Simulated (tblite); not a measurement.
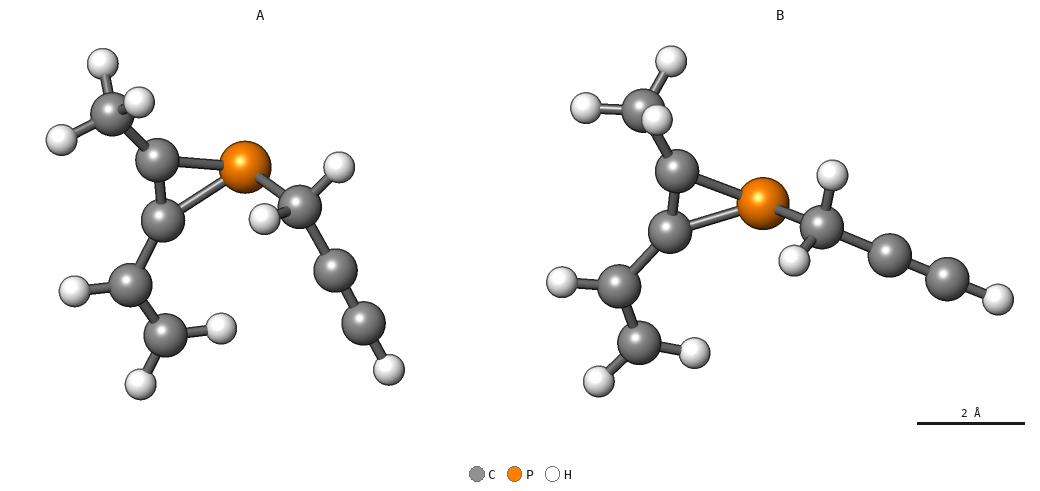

Two geometries of C8H9P, drawn at one scale. One is the start of a relaxation, the other its converged end. The picture is a ball-and-stick view, seen at a tilt.

Method: GFN2-xTB geometry optimisation, gas phase in tblite. 

Which one is relaxed?

Answer. Structure A is the relaxed one. Over 214 geometry steps the energy falls by 0.600 eV. The atom that moves furthest after the best rigid fit is an H atom (2.16 Å). By element the largest moves are H 2.16 Å, C 1.49 Å, P 0.69 Å. Some distances before and after: C–C 1.477 → 1.423 Å, C–P 1.862 → 1.906 Å, C–C 1.507 → 1.469 Å, C–H 1.122 → 1.094 Å. Among the angles between lasting bonds that change: C–P–C 121.2° → 100.5°, C–P–C 109.9° → 100.4°, C–C–H 121.5° → 116.0°. Groups turn about C–P by about 45°, C–C by about 20°.
